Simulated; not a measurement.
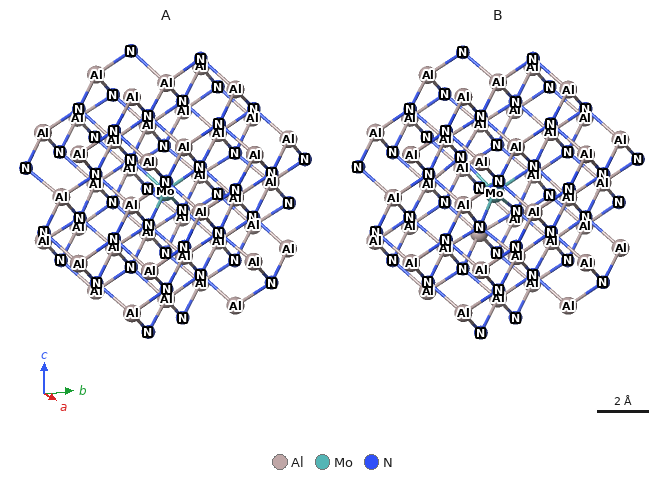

Two geometries of a defect cell of composition Al31MoN32, drawn at one scale. One is the start of a relaxation, the other its converged end. Style: ball-and-stick. Shown: the atoms within 5.8 Å of the atom that moves most (axes of the cell of the calculation (origin shifted)), slightly off an axis.

Level of theory: DFT, PBEsol, PAW, plane waves. Settings: plane-wave cutoff 420 eV; k-point mesh 1 × 1 × 1; mesh shifted by (0.25, 0.25, 0.25); collinear spin; atoms relaxed in a fixed cell; force threshold 0.03 eV/Å; at most 80 steps.

**Which geometry has the lower energy?**

Structure B is the relaxed one. The largest move is that of the Mo atom, 0.16 Å roughly along [−1 −1 −1]. By element the largest moves are Mo 0.16 Å, N 0.15 Å, Al 0.08 Å. The cell stays as it was. Near-neighbour distances that change, for instance: Mo–N 1.906 → 2.155 Å, Mo–N 1.878 → 1.972 Å, Mo–N 1.901 → 1.974 Å, Al–N 1.823 → 1.891 Å. Bond angles that change, for instance: Al–N–Mo 107.8° → 98.3°, Al–N–Mo 106.7° → 98.2°, N–Mo–N 109.6° → 103.2°. After 7 accepted moves (8 points after the start) the energy has fallen by 1.611 eV per cell of the calculation. The largest force component goes from 2 to 0.013 eV/Å. The line search rejected the trial step at point 5 of the run. The run took 13 s on 1 × NVIDIA GB300 Max-Q with 8 threads of Arm Neoverse-V2, peak memory 1.9 GiB.
